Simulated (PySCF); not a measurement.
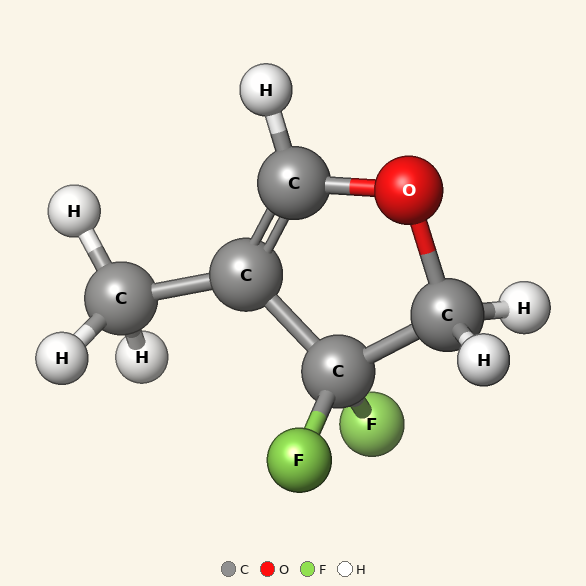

Geometry: a distorted geometry made from a computed GFN2-xTB structure, not a minimum. Properties computed with B3LYP/def2-SVPD, gas phase (PySCF 2.14.0). Excitations: vertical, linear response.

Computed properties:

The species is C₅H₆F₂O (`CC1=COCC1(F)F`).
- dipole moment: 1.37 D
- HOMO energy (Kohn–Sham orbital): −6.87 eV
- LUMO energy (Kohn–Sham orbital): −0.29 eV
- HOMO–LUMO gap: 6.58 eV
- mean static polarisability: 65.3 bohr³
- lowest vertical singlet excitation: 6.13 eV
- its oscillator strength: 0.005
- brightest of the 5 lowest singlets: 6.16 eV
- its oscillator strength: 0.15

Time and hardware: the TDDFT B3LYP/def2-SVPD run behind this (14 atoms in its input) took 57 s on one thread (processor not recorded).
